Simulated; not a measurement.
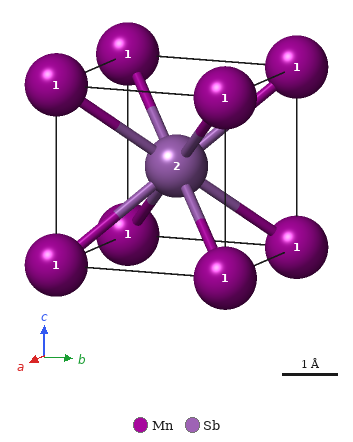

Figure 1. The structure as given in the input (ball-and-stick view of the cell of the calculation, seen slightly off an axis; atoms are numbered from 1 in the order of the input). Near neighbours in the crystal (not all of them lie inside the picture): Mn has 8 Sb at 2.92 Å; Sb has 8 Mn at 2.92 Å.

**Run report: MnSb, single-point calculation**

System: MnSb (Pm-3m, 2 atoms in the cell).
Method: DFT, PBE, dispersion d3bj, plane waves, PAW, spin-polarised.

The structure was made by swapping elements on the sites of another compound; it need not be a known phase. Figures and captions count atoms from 1; the log counts them from 0 in places.

The input
```yaml
crystal:
  lattice:
    - [3.3717477514, 0.0, 0.0]
    - [0.0, 3.3717477514, 0.0]
    - [0.0, 0.0, 3.3717477514]
  atoms:
    - { symbol: Mn, position: [0.0, 0.0, 0.0], spin: 3.49 }
    - { symbol: Sb, position: [0.5, 0.5, 0.5] }
kpoints:
  mp_grid: { grid: [16, 16, 16] }
hamiltonian:
  xc: pbe
  dispersion: d3bj
scf:
  occupations: { method: gaussian, width: 0.1 }
output:
  forces: true
  eigenvalues: true
  stress: true
magnetization:
  spin_polarized: true
accuracy: low
```

Run on 1 thread of Arm Neoverse V2, 112 GiB of memory available, shared host.

Command:
```bash
dft run input.yaml --threads 1 --pin off --max-ram 2560MiB --backend cpu --events-out ev --progress --plain --runs-dir out
```

What the program printed
```
Engine: dft, aarch64-unknown-linux-gnu
Pseudopotentials: kind: paw
Pseudopotential: Mn, paw, valence charge 15, recommended cutoff 420 eV (normal), Mn.paw
Pseudopotential: Sb, paw, valence charge 15, recommended cutoff 420 eV (normal), Sb.paw
Functional definition: PBE
  parameter kappa = 0.804
  parameter beta = 0.06672455060314922
  exchange = pbe_x(kappa = kappa, mu = beta*pi^2/3)
  correlation = pbe_c(beta = beta)
Crystal: 2 atoms, lattice volume = 38.332 Å³
Basis set: ecut = 420 eV, 739 PW (Γ), exchange–correlation on 48×48×48 points (8 copies of the dense FFT grid, shifted against one another)
Bands: 21, of which v1, the nominal top of the filled ones, is band 15 counted from 1 (14 counted from 0)
Symmetry: 48 space group operations
Space group: Pm-3m (ITA 221), of the structure as read, at distance tolerance 3.4e-5 Å
Magnetic group: BNS 221.92 (UNI 1594), of the structure as read, at distance tolerance 3.4e-5 Å
k-points: 165 of 4096
Non-local potential: Mn, projectors of the file, l = 0: 3, l = 1: 2, l = 2: 3, l = 3: 1
Non-local potential: Sb, projectors of the file, l = 0: 2, l = 1: 2, l = 2: 2, l = 3: 2
PAW form: soft (Blöchl's): semilocal exchange-correlation on the pseudo side does not see the compensation charge
PAW one-centre angular grid: Mn, 590 points (default); XC on 64 Gauss nodes
PAW one-centre angular grid: Sb, 590 points (default); XC on 64 Gauss nodes
Initial density: superposition of atomic densities (chi_scale 0.1, normalization cell)
Starting moments: Σ|m| = 3.49 μB on 1 of 2 sites
Initial wavefunctions: pseudopotential atomic-orbital guess
Functional: x = pbe(κ = 0.804, μ = 0.2195149727645171), c = pbe(β = 0.06672455060314922)
iter 1 solved again at ethr=4.57e-4 eV; its pass at ethr=3.10e-3 eV (dr2=1.37e-1 eV) is discarded
SCF iter   1: F=—  HF=-10382.780787 eV  |F-HF|=—  |Δ(HF+E_count)|=         —  Δρ=2.08e-2 (↑2.08e-2 ↓1.04e-2)  dr2=1.36e-1  dr2_m=6.57e-2  M=3.339 μB ∫|m|=3.666 μB  β_m=0.30  ethr=4.57e-4  ⟨swp⟩=1.0  Hψ=37047  notcnv=0
Mixer restart at iter 1: flushing history
preconditioner: auto → none  [metal: Δε(μ)=0.005 eV  Ē_g=7.739 eV  σ=0.100 eV  W_gap=0.03  n_scr=6 (ndim 8)  ℏωp=20.8 eV  f_vac=0.000  D(μ)=2.87/eV (n_scr^D=26)  sad-step TF]
SCF iter   2: F=—  HF=-10383.070945 eV  |F-HF|=—  |Δ(HF+E_count)|=   2.90e-1  Δρ=1.69e-2 (↑1.69e-2 ↓6.14e-3)  dr2=1.66e-1  dr2_m=2.59e-2  M=3.289 μB ∫|m|=3.651 μB  β_m=0.65  ethr=4.55e-4  ⟨swp⟩=2.0  Hψ=8825  notcnv=0
SCF iter   3: F=—  HF=-10383.544931 eV  |F-HF|=—  |Δ(HF+E_count)|=         —  Δρ=1.37e-2 (↑1.37e-2 ↓6.53e-3)  dr2=1.20e-1  dr2_m=6.60e-3  M=3.202 μB ∫|m|=3.621 μB  β_m=0.65  ethr=4.55e-4  ⟨swp⟩=3.1  Hψ=16988  notcnv=0
Mixer restart at iter 3: flushing history
SCF iter   4: F=—  HF=-10383.597098 eV  |F-HF|=—  |Δ(HF+E_count)|=   5.22e-2  Δρ=2.73e-2 (↑2.73e-2 ↓1.48e-2)  dr2=6.19e-1  dr2_m=1.40e-2  M=3.225 μB ∫|m|=3.663 μB  β_m=0.40  ethr=4.00e-4  ⟨swp⟩=2.7  Hψ=16570  notcnv=0  defer=400  recentre
SCF iter   5: F=—  HF=-10383.525335 eV  |F-HF|=—  |Δ(HF+E_count)|=   7.18e-2  Δρ=1.49e-3 (↑1.39e-3 ↓1.49e-3)  dr2=1.51e-3  dr2_m=2.89e-4  M=3.208 μB ∫|m|=3.643 μB  β_m=0.72  ethr=4.00e-4  ⟨swp⟩=2.5  Hψ=14688  notcnv=0  defer=415
SCF iter   6: F=—  HF=-10383.551050 eV  |F-HF|=—  |Δ(HF+E_count)|=   2.57e-2  Δρ=1.87e-3 (↑3.57e-4 ↓1.87e-3)  dr2=1.75e-3  dr2_m=2.40e-4  M=3.191 μB ∫|m|=3.638 μB  β_m=0.64  ethr=5.02e-6  ⟨swp⟩=2.0  Hψ=10509  notcnv=0  defer=401
SCF iter   7: F=—  HF=-10383.551601 eV  |F-HF|=—  |Δ(HF+E_count)|=   5.51e-4  Δρ=9.36e-4 (↑9.36e-4 ↓8.59e-4)  dr2=5.38e-6  dr2_m=2.81e-4  M=3.185 μB ∫|m|=3.633 μB  β_m=0.82  ethr=5.02e-6  ⟨swp⟩=2.1  Hψ=9315  notcnv=0  defer=382
SCF iter   8: F=—  HF=-10383.551609 eV  |F-HF|=—  |Δ(HF+E_count)|=   8.01e-6  Δρ=4.11e-4 (↑4.11e-4 ↓1.00e-4)  dr2=4.30e-5  dr2_m=1.93e-5  M=3.185 μB ∫|m|=3.630 μB  β_m=0.65  ethr=1.79e-8  ⟨swp⟩=2.3  Hψ=12086  notcnv=0  defer=380
SCF iter   9: F=—  HF=-10383.551614 eV  |F-HF|=—  |Δ(HF+E_count)|=   4.94e-6  Δρ=6.71e-5 (↑6.71e-5 ↓1.59e-5)  dr2=1.35e-6  dr2_m=4.96e-7  M=3.184 μB ∫|m|=3.630 μB  β_m=0.83  ethr=1.79e-8  ⟨swp⟩=2.0  Hψ=11938  notcnv=0  defer=384
SCF iter  10: F=—  HF=-10383.551614 eV  |F-HF|=—  |Δ(HF+E_count)|=   3.54e-8  Δρ=1.25e-5 (↑6.04e-6 ↓1.25e-5)  dr2=2.57e-8  dr2_m=2.92e-8  M=3.184 μB ∫|m|=3.630 μB  β_m=0.91  ethr=4.51e-9  ⟨swp⟩=2.1  Hψ=8939  notcnv=0  defer=384
SCF iter  11: F=-10383.551614 eV  HF=-10383.551614 eV  |F-HF|=3.04e-8  |Δ(HF+E_count)|=   1.23e-8  Δρ=5.79e-6 (↑3.05e-6 ↓5.79e-6)  dr2=3.52e-8  dr2_m=9.29e-10  M=3.184 μB ∫|m|=3.630 μB  ethr=8.57e-11  ⟨swp⟩=4.4  Hψ=27157  notcnv=0
SCF 1 converged in 11 iterations: F = -10383.551614 eV  dr2 = 3.52e-8
  greatest PAW one-centre occupation: 1.002 electrons in one spin orbital (limit 2), on the Mn atom at site 0 (counted from 0), in its partial waves of l = 1
```

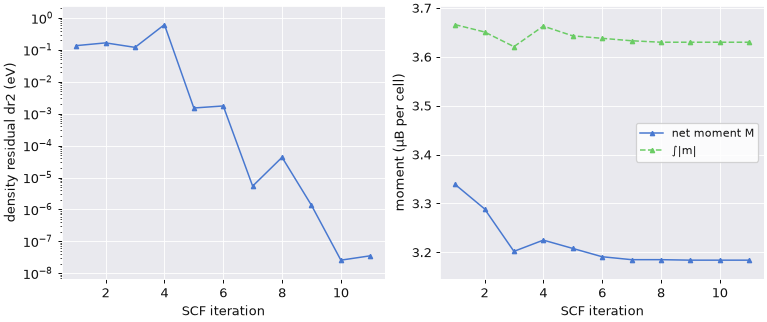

Figure 2. Convergence of the self-consistent field: density residual dr2 and magnetic moment against the SCF iteration. The residual falls unevenly and jumps up by a factor of two or more 2 times on the way down. The net moment goes from 3.3 to 3.2 μB per cell.

```
SCF converged after 11 iterations
Magnetization: 3.1843 μB (16.5921 up, 13.4079 down)
Absolute magnetization: 3.6326 μB (∫|ρ↑−ρ↓|, with the PAW one-centre terms)
Spin contamination: 0.1958 ħ² per cell (⟨S²⟩ above its minimum at these occupations)
Per-site moments (μB) at R_I (Å): [(3.3430254480557005, 1.2045079232445015), (-0.13303901465545734, 1.2045079232445015)]
Free energy (F): -10383.551614 eV
Harris-Foulkes:  -10383.551614 eV  (|F-HF|=3.04e-8)
Internal energy: -10383.539970 eV  (E = F + TS)
E sigma→0 (E₀):  -10383.545792 eV
Entropy (-TS):   -0.011644 eV (-5.822 meV/atom)
Fermi energy:    14.215699 eV
--- Per-component energies (eV) ---
  E_band       = -353.410768
  E_kinetic    = 512.527243
  E_local      = -3320.714285  (includes V_loc(G=0)·N_el)
  E_nonlocal   = 611.922863
  E_hartree    = 1443.502383
  E_xc         = -251.297529
  E_vxc        = -240.677800  (∫ρ·V_xc dr)
  E_paw        = -5881.669245  (= ΣΔE_a)
  E_vpaw       = -803.464582  (= ΣTr[D̂ρ^β])
  E_aug_tail   = -0.000011  (compensation charges beyond the density's cutoff)
  E_ewald      = -3496.947860
  E_disp       = -0.863527  (pairwise vdW)
  E_smearing   = -0.011644  (= −TS)
  E_closure    = 0.000000  (closes the sum)
  Σ components = -10383.551614   (vs F -10383.551614, Δ=0.00e0)
--- Forces (eV/Å), atoms counted from 1 ---
  atom   1  Mn    -0.00000000     0.00000000     0.00000000
  atom   2  Sb     0.00000000     0.00000000    -0.00000000
  max |Σ_I F_I| component: 8.28e-30 eV/Å
--- Stress (GPa, compression-positive) ---
       -3.785624       0.000000       0.000000
        0.000000      -3.785624       0.000000
        0.000000       0.000000      -3.785624
  P = ⅓ Tr σ = -3.7856 GPa (-37.856 kbar)
--- Band table (eV; the first three rows and the last of 330) ---
  k-point 0 ↑: bands = ["-66.5050", "-35.2681", "-35.2681", "-35.2681", "-14.8437", "-14.8437", "-14.7761", "-14.7761", "-14.7761", "1.7345", "11.2445", "11.2445", "12.3847", "12.3847", "12.3847", "14.9174", "14.9174", "14.9174", "18.1849", "20.7747", "20.7748"]
  k-point 1 ↑: bands = ["-66.5050", "-35.2687", "-35.2681", "-35.2681", "-14.8436", "-14.8410", "-14.7768", "-14.7768", "-14.7760", "1.7840", "11.2088", "11.2523", "12.3325", "12.3325", "12.3853", "14.4876", "15.0240", "15.0240", "18.4783", "20.7839", "21.0862"]
  k-point 2 ↑: bands = ["-66.5049", "-35.2702", "-35.2680", "-35.2680", "-14.8432", "-14.8333", "-14.7790", "-14.7790", "-14.7758", "1.9316", "11.0473", "11.2748", "12.1996", "12.1996", "12.3869", "13.6744", "15.3196", "15.3196", "18.9135", "20.8114", "22.0410"]
  k-point 164 ↓: bands = ["-62.9691", "-31.8153", "-31.8153", "-31.8153", "-14.8410", "-14.8410", "-14.8410", "-14.7560", "-14.7560", "7.5736", "10.1465", "10.1465", "10.1465", "15.8882", "15.8882", "15.8882", "16.0106", "16.0106", "17.6105", "17.6105", "17.6105"]
```

Results in brief

- outcome: converged
- space group (tolerance 0.01 Å): Pm-3m (221)
- electrons treated: 30
- free energy: −10383.5516 eV
- Fermi energy: 14.216 eV
- gap on the k-point mesh: none (metallic)
- net moment of the cell: 3.18 μB
- integrated absolute moment: 3.63 μB
- pressure: −3.79 GPa
- largest force (length of the vector): under 0.001 eV/Å
- wall time: 18 s
- peak memory: 0.48 GiB

Notes

Settings chosen away from the usual ones: hamiltonian.dispersion set to d3bj; accuracy set to low; basis.ecutwfc removed. These settings are looser than, or depart from, a standard set-up, so the numbers are not reference values for this system. The input asks for low accuracy.
